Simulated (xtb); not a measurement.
**Geometry relaxation, with input and output: C2Si (part 1 of 2)**

- system: C2Si (Silicon dicarbide)
- method: GFN2-xTB (xtb 6.7.1 later snapshot)

The geometry comes from this level: GFN2-xTB.

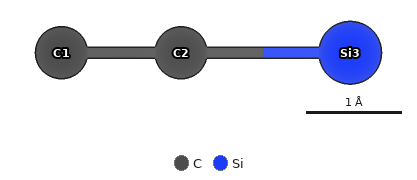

*The starting structure (ball-and-stick view, seen on its broad side; atoms are numbered from 1 in the order of the input).*

Input (geom.xyz)
```
3
Silicon dicarbide
C     -1.11183000     0.73751000    -0.52277000
C     -0.13517000     0.08922000    -0.06360000
Si     1.24700000    -0.82674000     0.58637000
```

Run on 1 thread of Arm Neoverse V2, 24 GiB of memory available, shared host.

Command:
```bash
xtb geom.xyz -c 0 --opt vtight -P 1 > xtb.out
```

Log
```
* xtb version 6.7.1
   ID    Z sym.   atoms
    1    6 C      1, 2
    2   14 Si     3

           -------------------------------------------------
          |                Calculation Setup                |
           -------------------------------------------------

          program call               : xtb geom.xyz -c 0 --opt vtight -P 1
          coordinate file            : geom.xyz
          omp threads                :                     1

           -------------------------------------------------
          |                 G F N 2 - x T B                 |
           -------------------------------------------------

      * Hamiltonian:
        H0-scaling (s, p, d)           1.850000    2.230000    2.230000
        zeta-weighting                 0.500000
      * Dispersion:
        s8                             2.700000
        a1                             0.520000
        a2                             5.000000
        s9                             5.000000
      * Repulsion:
        kExp                           1.500000    1.000000
        rExp                           1.000000
      * Coulomb:
        alpha                          2.000000
        third order                    shell-resolved
        anisotropic                    true
        a3                             3.000000
        a5                             4.000000
        cn-shift                       1.200000
        cn-exp                         4.000000
        max-rad                        5.000000

          ...................................................
          :                      SETUP                      :
          :.................................................:
          :  # basis functions                  18          :
          :  # atomic orbitals                  17          :
          :  # shells                            7          :
          :  # electrons                        12          :
          :  max. iterations                   250          :
          :  Hamiltonian                  GFN2-xTB          :
          :  restarted?                      false          :
          :  GBSA solvation                  false          :
          :  PC potential                    false          :
          :  electronic temp.          300.0000000     K    :
          :  accuracy                    1.0000000          :
          :  -> integral cutoff          0.2500000E+02      :
          :  -> integral neglect         0.1000000E-07      :
          :  -> SCF convergence          0.1000000E-05 Eh   :
          :  -> wf. convergence          0.1000000E-03 e    :
          :  Broyden damping             0.4000000          :
          :  net charge                          0          :
          :  unpaired electrons                  0          :
          ...................................................

 iter      E             dE          RMSdq      gap      omega  full diag
   1     -5.8480746 -0.584807E+01  0.189E+01    1.52       0.0  T
   2     -5.7537632  0.943113E-01  0.154E+01    0.24       1.0  T
   3     -5.5026340  0.251129E+00  0.103E+01    2.27       1.0  T
   4     -5.7786507 -0.276017E+00  0.665E+00    1.97       1.0  T
   5     -5.8717790 -0.931284E-01  0.325E+00    1.84       1.0  T
   6     -5.8744486 -0.266956E-02  0.316E+00    1.81       1.0  T
   7     -5.8933659 -0.189173E-01  0.102E+00    1.65       1.0  T
   8     -5.8967384 -0.337253E-02  0.360E-01    1.52       1.0  T
   9     -5.8970519 -0.313526E-03  0.577E-02    1.49       1.0  T
  10     -5.8970530 -0.110863E-05  0.663E-02    1.48       1.0  T
  11     -5.8970615 -0.849424E-05  0.329E-03    1.48      17.5  T
  12     -5.8970615  0.386357E-08  0.500E-03    1.48      11.5  T
  13     -5.8970616 -0.259669E-07  0.261E-04    1.48     221.5  T
  14     -5.8970616 -0.505453E-10  0.309E-04    1.48     186.8  T

   *** convergence criteria satisfied after 14 iterations ***

         #    Occupation            Energy/Eh            Energy/eV
      -------------------------------------------------------------
         1        2.0000           -0.6378504             -17.3568
         2        2.0000           -0.5511661             -14.9980
         3        2.0000           -0.3969511             -10.8016
         4        2.0000           -0.3657829              -9.9535
         5        2.0000           -0.3657829              -9.9535
         6        2.0000           -0.3233181              -8.7979 (HOMO)
         7                         -0.2687535              -7.3132 (LUMO)
         8                         -0.2687535              -7.3132
         9                         -0.1522048              -4.1417
        10                         -0.1486245              -4.0443
        11                         -0.1486240              -4.0443
       ...                                ...                  ...
        17                          1.0294979              28.0141
      -------------------------------------------------------------
                  HL-Gap            0.0545646 Eh            1.4848 eV
             Fermi-level           -0.2963524 Eh           -8.0642 eV

 SCC (total)                   0 d,  0 h,  0 min,  0.002 sec
 SCC setup                      ...        0 min,  0.000 sec (  2.317%)
 Dispersion                     ...        0 min,  0.000 sec (  0.921%)
 classical contributions        ...        0 min,  0.000 sec (  0.156%)
 integral evaluation            ...        0 min,  0.000 sec ( 12.792%)
 iterations                     ...        0 min,  0.001 sec ( 66.452%)
 molecular gradient             ...        0 min,  0.000 sec ( 14.834%)
 printout                       ...        0 min,  0.000 sec (  2.088%)

         :::::::::::::::::::::::::::::::::::::::::::::::::::::
         ::                     SUMMARY                     ::
         :::::::::::::::::::::::::::::::::::::::::::::::::::::
         :: total energy              -5.792361713375 Eh    ::
         :: gradient norm              0.000237996197 Eh/a0 ::
         :: HOMO-LUMO gap              1.484779034874 eV    ::
         ::.................................................::
         :: SCC energy                -5.897061570710 Eh    ::
         :: -> isotropic ES           -0.000140301877 Eh    ::
         :: -> anisotropic ES          0.006342922739 Eh    ::
         :: -> anisotropic XC         -0.011799304172 Eh    ::
         :: -> dispersion             -0.001646860269 Eh    ::
         :: repulsion energy           0.104699857334 Eh    ::
         :: add. restraining           0.000000000000 Eh    ::
         :: total charge              -0.000000000001 e     ::
         :::::::::::::::::::::::::::::::::::::::::::::::::::::

      -----------------------------------------------------------
     |                   =====================                   |
     |                        A N C O P T                        |
     |                   =====================                   |
     |               Approximate Normal Coordinate               |
     |                Rational Function Optimizer                |
      -----------------------------------------------------------

          ...................................................
          :                      SETUP                      :
          :.................................................:
          :   optimization level         verytight          :
          :   max. optcycles                   200          :
          :   ANC micro-cycles                  20          :
          :   degrees of freedom                 4          :
          :.................................................:
          :   RF solver                   davidson          :
          :   write xtbopt.log                true          :
          :   linear (good luck)              true          :
          :   energy convergence         0.1000000E-06 Eh   :
          :   grad. convergence          0.2000000E-03 Eh/α :
          :   maximum RF displ.          1.0000000          :
          :   Hlow (freq-cutoff)         0.1000000E-01      :
          :   Hmax (freq-cutoff)         5.0000000          :
          :   S6 in model hess.         20.0000000          :
          ...................................................

generating ANC from exact Hessian ...
Using Lindh-Hessian (1995)
 Shifting diagonal of input Hessian by    1.0070256065666167E-002
 Lowest  eigenvalues of input Hessian
    0.010000    0.000000    0.000000    0.000000    0.000000    0.000000
    0.232944    0.541798    1.972782
 Highest eigenvalues
    0.000000    0.000000    0.000000    0.232944    0.541798    1.972782

........................................................................
.............................. CYCLE    1 ..............................
........................................................................

 iter      E             dE          RMSdq      gap      omega  full diag
   1     -5.8970616 -0.589706E+01  0.557E-05    1.48       0.0  T
   2     -5.8970616  0.295612E-10  0.115E-04    1.48     501.7  T
   3     -5.8970616 -0.325535E-10  0.589E-05    1.48     980.2  T
     SCC iter.                  ...        0 min,  0.000 sec
     gradient                   ...        0 min,  0.000 sec
 * total energy  :    -5.7923617 Eh     change       -0.1612399E-10 Eh
   gradient norm :     0.0002379 Eh/α   predicted     0.0000000E+00 (-100.00%)
   displ. norm   :     0.0002157 α      lambda       -0.2840267E-07
   maximum displ.:     0.0001788 α      in ANC's #4, #3, #2, ...

........................................................................
.............................. CYCLE    2 ..............................
........................................................................

 iter      E             dE          RMSdq      gap      omega  full diag
   1     -5.8970872 -0.589709E+01  0.302E-03    1.48       0.0  T
   2     -5.8970871  0.100129E-06  0.545E-03    1.48      10.6  T
   3     -5.8970872 -0.124532E-06  0.108E-03    1.48      53.2  T
   4     -5.8970872 -0.590443E-09  0.353E-04    1.48     163.6  T
   5     -5.8970872 -0.210566E-09  0.187E-04    1.48     308.7  T
     SCC iter.                  ...        0 min,  0.000 sec
     gradient                   ...        0 min,  0.000 sec
 * total energy  :    -5.7923617 Eh     change       -0.1903379E-07 Eh
   gradient norm :     0.0000536 Eh/α   predicted    -0.1538011E-07 ( -19.20%)
   displ. norm   :     0.0000708 α      lambda       -0.3342259E-08
   maximum displ.:     0.0000603 α      in ANC's #2, #4, #3, ...

   *** GEOMETRY OPTIMIZATION CONVERGED AFTER 2 ITERATIONS ***

------------------------------------------------------------------------
 total energy gain   :        -0.0000000 Eh       -0.0000 kcal/mol
 total RMSD          :         0.0001245 a0        0.0001 Å
 total power (kW/mol):        -0.0000250 (step)   -0.0264 (real)
------------------------------------------------------------------------
```

Timing: the xtb run behind this (3 atoms in its input) needed 0.02 s of wall time on one thread of Arm Neoverse V2. The machine was shared with other jobs.
